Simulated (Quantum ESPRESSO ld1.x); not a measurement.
## Atomic calculation for Th

Atomic thorium (Th) in the configuration [Rn] 6d2 7s2 (6d3/2: 2). Computed at this level: Dirac Kohn-Sham, PBEsol, spin-unpolarised, spherical densities, point nucleus (Quantum ESPRESSO ld1.x 7.5).

**Input file**
```
 &input
    zed=90.0,
    iswitch=1,
    rel=2,
    dft='PBESOL',
    config='[Rn] 6d2 7s2',
    rel_dist='energy',
    lsmall=.true.,
    prefix='ld1',
    max_out_wfc=37,
    file_charge='ld1.rho',
 /
```

Launched with:
```bash
OMP_NUM_THREADS=1 ld1.x < ld1.in > ld1.out
```

**Output**
```
     Program LD1 v.7.5 starts

 classical turning point too close to mesh           7           0          -1
     --------------------------- All-electron run ----------------------------

     dirac relativistic calculation

     atomic number is 90.00
     dft =PBESOL   lsd =0 sic =0 latt =0  beta=0.20 tr2=1.0E-14
     Exchange-correlation= PBESOL
                           (   1   4  10   8   0   0   0)
     mesh =2139 r(mesh) =  99.90206 a.u. xmin = -8.00 dx = 0.00800
     1 Ry =  13.60569312 eV, c = 137.03599908

     n l j   nl                  e(Ry)          e(Ha)          e(eV)
     Spin orbit split results
     1 0 0.5 1S 1( 2.00)     -8068.7560     -4034.3780   -109781.0181
     2 0 0.5 2S 1( 2.00)     -1494.5252      -747.2626    -20334.0508
     2 1 0.5 2P 1( 2.00)     -1439.8645      -719.9322    -19590.3540
     2 1 1.5 2P 1( 4.00)     -1187.5362      -593.7681    -16157.2526
     3 0 0.5 3S 1( 2.00)      -374.4426      -187.2213     -5094.5517
     3 1 0.5 3P 1( 2.00)      -349.6770      -174.8385     -4757.5985
     3 1 1.5 3P 1( 4.00)      -291.8859      -145.9429     -3971.3099
     4 0 0.5 4S 1( 2.00)       -94.0725       -47.0363     -1279.9219
     4 1 0.5 4P 1( 2.00)       -83.0098       -41.5049     -1129.4053
     4 1 1.5 4P 1( 4.00)       -68.1082       -34.0541      -926.6586
     3 2 1.5 3D 1( 4.00)      -252.4490      -126.2245     -3434.7437
     3 2 2.5 3D 1( 6.00)      -240.5940      -120.2970     -3273.4477
     5 0 0.5 5S 1( 2.00)       -20.6962       -10.3481      -281.5862
     5 1 0.5 5P 1( 2.00)       -16.4866        -8.2433      -224.3118
     5 1 1.5 5P 1( 4.00)       -13.0649        -6.5324      -177.7566
     4 2 1.5 4D 1( 4.00)       -50.4230       -25.2115      -686.0397
     4 2 2.5 4D 1( 6.00)       -47.6683       -23.8341      -648.5601
     6 0 0.5 6S 1( 2.00)        -3.3392        -1.6696       -45.4321
     5 2 1.5 5D 1( 4.00)        -6.9205        -3.4603       -94.1588
     5 2 2.5 5D 1( 6.00)        -6.4176        -3.2088       -87.3153
     4 3 2.5 4F 1( 6.00)       -24.4644       -12.2322      -332.8550
     4 3 3.5 4F 1( 8.00)       -23.7621       -11.8810      -323.2998
     6 1 0.5 6P 1( 2.00)        -2.1274        -1.0637       -28.9445
     6 1 1.5 6P 1( 4.00)        -1.5507        -0.7753       -21.0977
     6 2 1.5 6D 1( 2.00)        -0.2409        -0.1204        -3.2776
     6 2 2.5 6D 1( 0.00)        -0.2033        -0.1017        -2.7662
     7 0 0.5 7S 1( 2.00)        -0.3209        -0.1604        -4.3654
     Averaged results
     1 0     1S 1( 2.00)     -8068.7560     -4034.3780   -109781.0181
     2 0     2S 1( 2.00)     -1494.5252      -747.2626    -20334.0508
     2 1     2P 1( 6.00)     -1271.6456      -635.8228    -17301.6197
     3 0     3S 1( 2.00)      -374.4426      -187.2213     -5094.5517
     3 1     3P 1( 6.00)      -311.1496      -155.5748     -4233.4061
     4 0     4S 1( 2.00)       -94.0725       -47.0363     -1279.9219
     4 1     4P 1( 6.00)       -73.0754       -36.5377      -994.2408
     3 2     3D 1(10.00)      -245.3360      -122.6680     -3337.9661
     5 0     5S 1( 2.00)       -20.6962       -10.3481      -281.5862
     5 1     5P 1( 6.00)       -14.2055        -7.1027      -193.2750
     4 2     4D 1(10.00)       -48.7702       -24.3851      -663.5519
     6 0     6S 1( 2.00)        -3.3392        -1.6696       -45.4321
     5 2     5D 1(10.00)        -6.6188        -3.3094       -90.0527
     4 3     4F 1(14.00)       -24.0631       -12.0315      -327.3949
     6 1     6P 1( 6.00)        -1.7429        -0.8714       -23.7133
     6 2     6D 1( 2.00)        -0.2183        -0.1092        -2.9708
     7 0     7S 1( 2.00)        -0.3209        -0.1604        -4.3654

     final scf error:  7.4E-15 reached in  35 iterations

     Etot =  -53059.845821 Ry,  -26529.922910 Ha, -721915.979391 eV

     Ekin =   64355.378953 Ry,   32177.689476 Ha,  875599.536846 eV
     Encl = -136369.109760 Ry,  -68184.554880 Ha,-1855396.258857 eV
     Eh   =   19859.628595 Ry,    9929.814298 Ha,  270204.012206 eV
     Exc  =    -905.743609 Ry,    -452.871804 Ha,  -12323.269587 eV

     normalization and overlap integrals

     s(1S/1S) =  1.000000  <r> =   0.0141  <r2> =    0.0003  r(max) =   0.0085
     s(1S/2S) = -0.000000
     s(1S/3S) = -0.000000
     s(1S/4S) =  0.000000
     s(1S/5S) =  0.000000
     s(1S/6S) =  0.000000
     s(1S/7S) =  0.000000
     s(2S/2S) =  1.000000  <r> =   0.0584  <r2> =    0.0041  r(max) =   0.0500
     s(2S/3S) =  0.000000
     s(2S/4S) = -0.000000
     s(2S/5S) =  0.000000
     s(2S/6S) =  0.000000
     s(2S/7S) =  0.000000
     s(2P/2P) =  1.000000  <r> =   0.0475  <r2> =    0.0028  r(max) =   0.0366
     s(2P/3P) =  0.000000
     s(2P/4P) =  0.000000
     s(2P/5P) =  0.000000
     s(2P/6P) =  0.000000
     s(2P/2P) =  1.000000  <r> =   0.0574  <r2> =    0.0040  r(max) =   0.0447
     s(2P/3P) =  0.000000
     s(2P/4P) =  0.000000
     s(2P/5P) =  0.000000
     s(2P/6P) =  0.000000
     s(3S/3S) =  1.000000  <r> =   0.1521  <r2> =    0.0266  r(max) =   0.1414
     s(3S/4S) =  0.000000
     s(3S/5S) =  0.000000
     s(3S/6S) =  0.000000
     s(3S/7S) =  0.000000
     s(3P/3P) =  1.000000  <r> =   0.1431  <r2> =    0.0240  r(max) =   0.1316
     s(3P/4P) =  0.000000
     s(3P/5P) =  0.000000
     s(3P/6P) =  0.000000
     s(3P/3P) =  1.000000  <r> =   0.1610  <r2> =    0.0301  r(max) =   0.1484
     s(3P/4P) =  0.000000
     s(3P/5P) =  0.000000
     s(3P/6P) =  0.000000
     s(4S/4S) =  1.000000  <r> =   0.3315  <r2> =    0.1242  r(max) =   0.3148
     s(4S/5S) =  0.000000
     s(4S/6S) =  0.000000
     s(4S/7S) =  0.000000
     s(4P/4P) =  1.000000  <r> =   0.3303  <r2> =    0.1243  r(max) =   0.3123
     s(4P/5P) =  0.000000
     s(4P/6P) =  0.000000
     s(4P/4P) =  1.000000  <r> =   0.3665  <r2> =    0.1526  r(max) =   0.3465
     s(4P/5P) =  0.000000
     s(4P/6P) =  0.000000
     s(3D/3D) =  1.000000  <r> =   0.1390  <r2> =    0.0227  r(max) =   0.1149
     s(3D/4D) =  0.000000
     s(3D/5D) =  0.000000
     s(3D/6D) =  0.000000
     s(3D/3D) =  1.000000  <r> =   0.1444  <r2> =    0.0243  r(max) =   0.1186
     s(3D/4D) =  0.000000
     s(3D/5D) =  0.000000
     s(3D/6D) =  0.000000
     s(5S/5S) =  1.000000  <r> =   0.6979  <r2> =    0.5445  r(max) =   0.6625
     s(5S/6S) =  0.000000
     s(5S/7S) =  0.000000
     s(5P/5P) =  1.000000  <r> =   0.7286  <r2> =    0.5962  r(max) =   0.6840
     s(5P/6P) =  0.000000
     s(5P/5P) =  1.000000  <r> =   0.8079  <r2> =    0.7326  r(max) =   0.7529
     s(5P/6P) =  0.000000
     s(4D/4D) =  1.000000  <r> =   0.3644  <r2> =    0.1531  r(max) =   0.3329
     s(4D/5D) =  0.000000
     s(4D/6D) =  0.000000
     s(4D/4D) =  1.000000  <r> =   0.3754  <r2> =    0.1622  r(max) =   0.3438
     s(4D/5D) = -0.000000
     s(4D/6D) = -0.000000
     s(6S/6S) =  1.000000  <r> =   1.5374  <r2> =    2.6387  r(max) =   1.4165
     s(6S/7S) =  0.000000
     s(5D/5D) =  1.000000  <r> =   0.9138  <r2> =    0.9487  r(max) =   0.8222
     s(5D/6D) =  0.000000
     s(5D/5D) =  1.000000  <r> =   0.9423  <r2> =    1.0087  r(max) =   0.8489
     s(5D/6D) = -0.000000
     s(4F/4F) =  1.000000  <r> =   0.3677  <r2> =    0.1589  r(max) =   0.2953
     s(4F/4F) =  1.000000  <r> =   0.3732  <r2> =    0.1636  r(max) =   0.2977
     s(6P/6P) =  1.000000  <r> =   1.7206  <r2> =    3.3256  r(max) =   1.5468
     s(6P/6P) =  1.000000  <r> =   1.9492  <r2> =    4.2759  r(max) =   1.7301
     s(6D/6D) =  1.000000  <r> =   3.0774  <r2> =   11.1745  r(max) =   2.3826
     s(6D/6D) =  1.000000  <r> =   3.2550  <r2> =   12.5434  r(max) =   2.4997
     s(7S/7S) =  1.000000  <r> =   4.0704  <r2> =   18.6764  r(max) =   3.5261

     ------------------------ End of All-electron run ------------------------
```

**Orbitals**

```csv
orbital,occupation,energy (eV),⟨r⟩ (bohr),outer maximum (bohr)
1s,2,−109781.0,0.01409,0.00850
2s,2,−20334.1,0.05843,0.0500
2p1/2,2,−19590.4,0.04746,0.0366
2p3/2,4,−16157.3,0.05742,0.0447
3s,2,−5094.6,0.1521,0.141
3p1/2,2,−4757.6,0.1431,0.132
3p3/2,4,−3971.3,0.1610,0.148
3d3/2,4,−3434.7,0.1390,0.115
3d5/2,6,−3273.4,0.1444,0.119
4s,2,−1279.9,0.3315,0.315
4p1/2,2,−1129.4,0.3303,0.312
4p3/2,4,−926.659,0.3665,0.346
4d3/2,4,−686.040,0.3644,0.333
4d5/2,6,−648.560,0.3754,0.344
4f5/2,6,−332.855,0.3677,0.295
4f7/2,8,−323.300,0.3732,0.298
5s,2,−281.586,0.6979,0.662
5p1/2,2,−224.312,0.7286,0.684
5p3/2,4,−177.757,0.8079,0.753
5d3/2,4,−94.159,0.9138,0.822
5d5/2,6,−87.315,0.9423,0.849
6s,2,−45.432,1.537,1.42
6p1/2,2,−28.945,1.721,1.55
6p3/2,4,−21.098,1.949,1.73
7s,2,−4.365,4.070,3.53
6d3/2,2,−3.278,3.077,2.38
6d5/2,0,−2.766,3.255,2.50
```

**Slater integrals of the outer shells (hartree)**

```
       integral   value
F0(6d3/2,6d3/2)  0.2952
F2(6d3/2,6d3/2)  0.1522
F4(6d3/2,6d3/2)  0.0999
F0(6d3/2,7s1/2)  0.2466
G2(6d3/2,7s1/2)  0.0920
F0(6d3/2,6p3/2)  0.3505
F2(6d3/2,6p3/2)  0.1631
G1(6d3/2,6p3/2)  0.1804
G3(6d3/2,6p3/2)  0.1121
F0(6d3/2,6p1/2)  0.3603
F2(6d3/2,6p1/2)  0.1522
G1(6d3/2,6p1/2)  0.1422
G3(6d3/2,6p1/2)  0.0901
F0(6d3/2,6d5/2)  0.2869
```

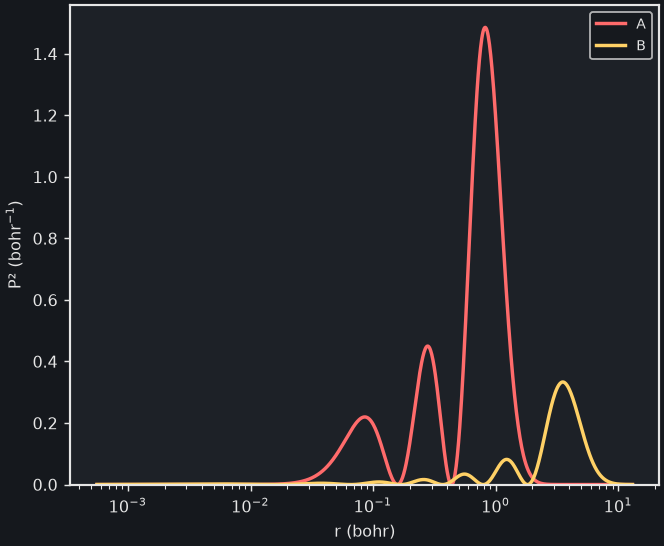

*The radial probability densities P² (large components) of 5d3/2 and 7s.*

A is 5d3/2; B is 7s. 5d3/2: outer maximum at 0.822 bohr, ⟨r⟩ = 0.914 bohr, 2 nodes, eigenvalue −94.2 eV; 7s: outer maximum at 3.53 bohr, ⟨r⟩ = 4.07 bohr, 6 nodes, eigenvalue −4.37 eV.

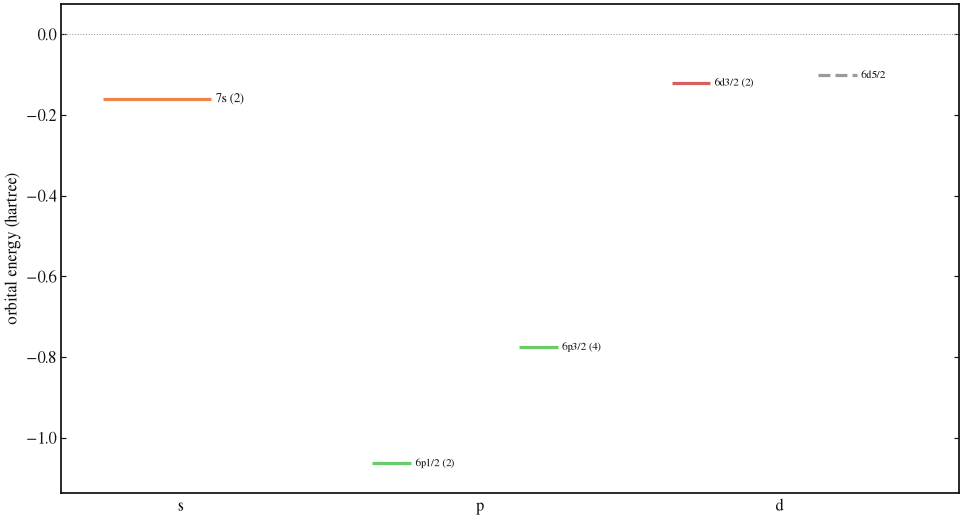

*The outer levels are drawn by angular momentum (occupations in brackets, the lower j at the left of each column, empty levels dashed).*

The highest occupied level is 6d3/2 at −0.120 hartree. From the top down the occupied levels run 6d3/2 (−0.120 hartree), 7s (−0.160 hartree), 6p3/2 (−0.775 hartree), 6p1/2 (−1.06 hartree). The lowest empty level drawn is 6d5/2 at −0.102 hartree. Spin-orbit splittings: 6d 0.0188 hartree, 6p 0.288 hartree.

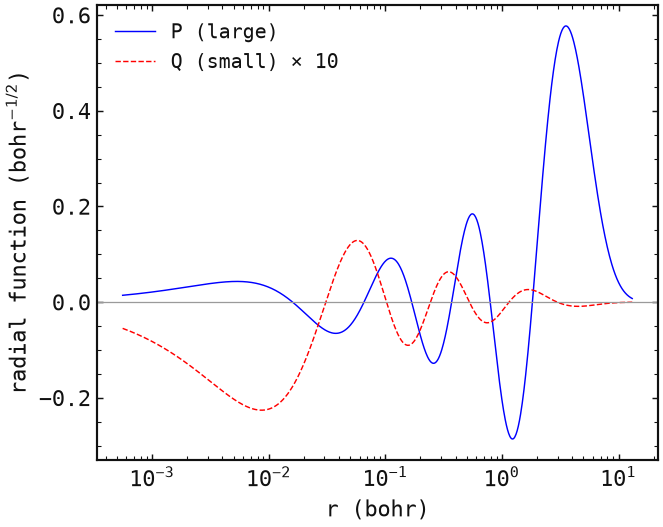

*The large and small radial components of the 7s1/2 spinor.*

The spinor has κ = −1: the large component has l = 0 and 6 radial nodes (r = 0.0160, 0.0655, 0.168, 0.370, 0.792 and 1.82 bohr), the small one has l = 1. The small component carries 0.0037 % of the norm; ⟨r⟩ = 4.07 bohr and the eigenvalue is −4.37 eV.

**Summary**

```tsv
quantity	value
outcome	converged
total energy	−26529.9229 hartree
kinetic energy	32177.6895 hartree
electron–nucleus energy	−68184.5549 hartree
Hartree energy	9929.8143 hartree
exchange–correlation energy	−452.871804 hartree
radius at density 0.001 e/bohr³	5.45 bohr
SCF iterations	35
hardware	1 CPU thread, shared host
wall time	1 s
```

Hardware used: one thread of Intel Xeon at 2.6 GHz. The machine was shared with other jobs.
